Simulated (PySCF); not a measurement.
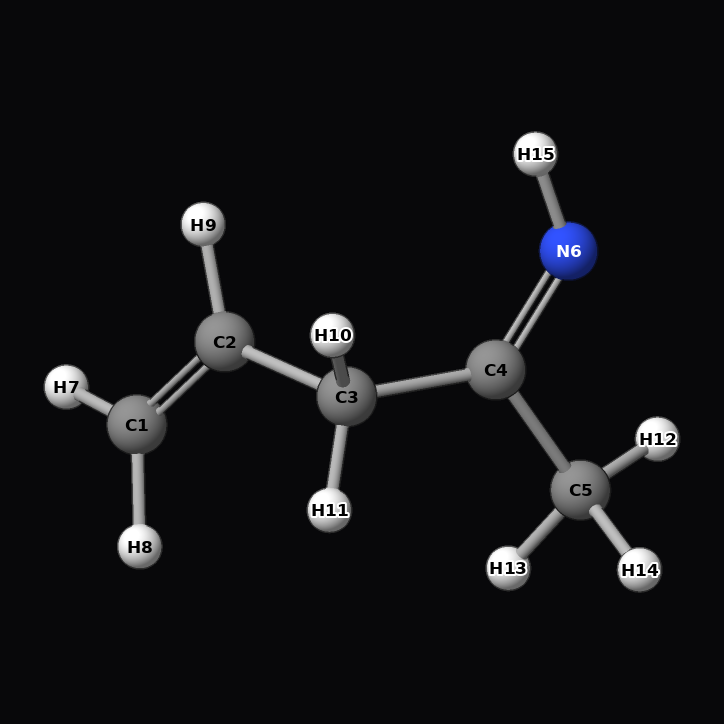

The questions are on isotropic NMR shieldings of the C atoms. Geometry: a frame of a GFN2-xTB molecular-dynamics simulation, not a minimum. Method: GIAO PBE0/pcSseg-1 NMR shielding, non-relativistic, gas phase (PySCF 2.14.0).

List the isotropic NMR shieldings of the C atoms.

```json
{"atom": "C1", "σ (ppm)": "55.9"}
{"atom": "C2", "σ (ppm)": "39.4"}
{"atom": "C3", "σ (ppm)": "143.5"}
{"atom": "C4", "σ (ppm)": "7.7"}
{"atom": "C5", "σ (ppm)": "154.3"}
```

Timing: the PBE0/pcSseg-1 NMR shielding run behind this (15 atoms in its input) took 8 s of wall time on one thread of AMD EPYC 9R45, with a peak memory of 0.73 GiB. The host was shared with other jobs, which can slow a run.
